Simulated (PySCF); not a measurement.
## Electronic structure of C6H11NSi2 (SMILES CC#CC#CCN([SiH3])[SiH3]) in real space

| atom | x (Å) | y (Å) | z (Å) |
| --- | --- | --- | --- |
| C | 5.0031 | -0.7822 | -0.7607 |
| C | 3.6427 | -0.5234 | -0.3337 |
| C | 2.4987 | -0.3058 | 0.0255 |
| C | 1.2116 | -0.0625 | 0.4296 |
| C | 0.0685 | 0.1551 | 0.7935 |
| C | -1.3166 | 0.4063 | 1.1898 |
| N | -2.2776 | 0.3550 | 0.0882 |
| Si | -2.5042 | 1.8181 | -0.8481 |
| Si | -2.8152 | -1.2298 | -0.4313 |
| H | 5.6026 | -1.2015 | 0.0629 |
| H | 5.0253 | -1.5027 | -1.5937 |
| H | 5.4957 | 0.1428 | -1.1003 |
| H | -1.3720 | 1.3933 | 1.6859 |
| H | -1.6024 | -0.3265 | 1.9678 |
| H | -2.6694 | 2.9561 | 0.1088 |
| H | -3.7293 | 1.6421 | -1.6796 |
| H | -1.3536 | 2.1437 | -1.7484 |
| H | -4.0182 | -1.0435 | -1.2924 |
| H | -3.1537 | -2.0218 | 0.7918 |
| H | -1.7862 | -1.9960 | -1.2019 |

Geometry: PBE0-D3(BJ)/def2-SVP.

These are results of PySCF 2.14.0, PBE0/pcSseg-1, SCF density, gas phase, non-relativistic, not measurements.

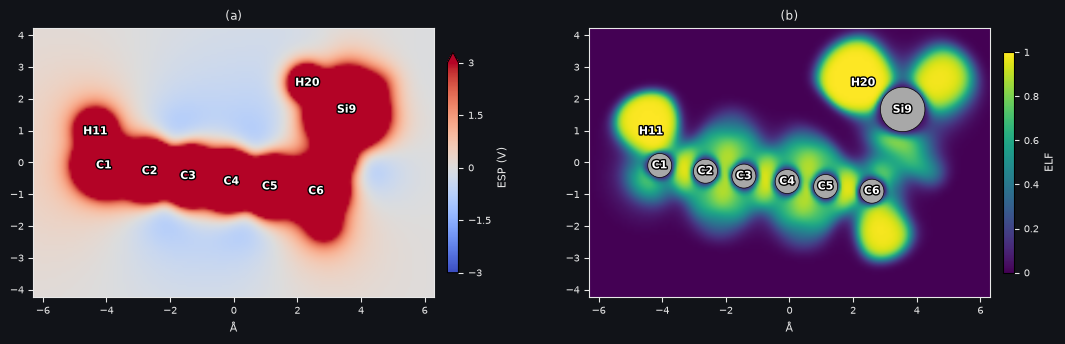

Figure 1. (a) molecular electrostatic potential; (b) electron localisation function on the plane of atoms C2, C1 and H11. Grey discs cover the atomic cores in the ELF map.

> What does the map show?

Atoms in the plane: C, Si and H. C–C (1.22 Å): the ELF peaks at about 0.85 between the atoms: a multiple bond. C–H (1.10 Å): the ELF climbs to about 1 towards the hydrogen, as it does in any bond to H: a covalent bond by its length. C–C (1.37 Å): the ELF peaks at about 0.95 between the atoms; a covalent bond. Si–H (1.50 Å): the ELF climbs to about 1 towards the hydrogen. In this plane, outside the dense part of the molecule, the potential is most negative (−0.8 V) near C4.

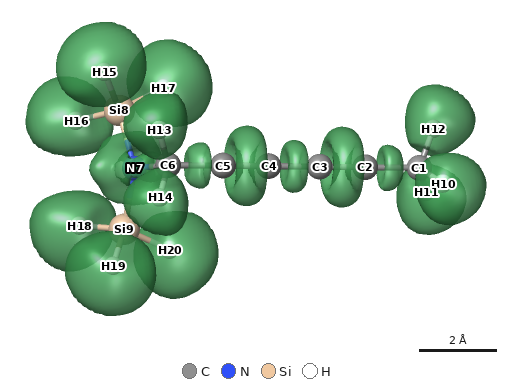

Figure 2. Isosurface of the electron localisation function at 0.75 (green), seen across its widest extent. Only the valence region is drawn (cores and ρ < 0.01 e/Å³ removed).

> Describe the localisation domains.

At this value the surface marks out five regions between bonded C–C atoms (shared pairs), eleven regions around hydrogen nuclei and one region on N in which the atom's valence shell and bonds are merged.


 C–N (1.46 Å): the ELF peaks at about 0.90 between the atoms, as expected for localised, covalent bonding.

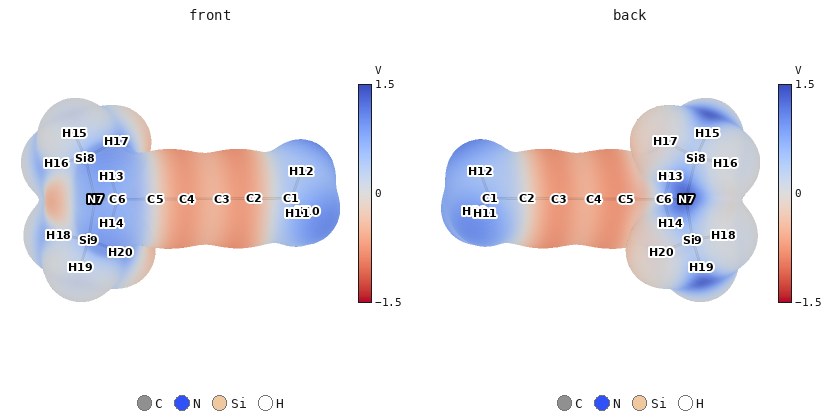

Figure 3. The molecular electrostatic potential painted on the density surface at 0.002 e/bohr³, seen from the front and from behind; red is negative and blue positive.

> Where is the surface potential most negative and most positive?

The most negative region (about −0.8 V, or −18 kcal/mol for a unit charge) lies over C3, C4 and C5, the most positive (about +1.3 V, or +30 kcal/mol for a unit charge) over Si8 and Si9.

> What dipole moment does the calculation give?

Its dipole moment is 1.17 D.

Cost: the PBE0/pcSseg-1 NMR shielding run behind this (20 atoms in its input) took 56 s on one thread of Arm Neoverse V1, with a peak memory of 1 GiB. The host was shared, so the time is rough.
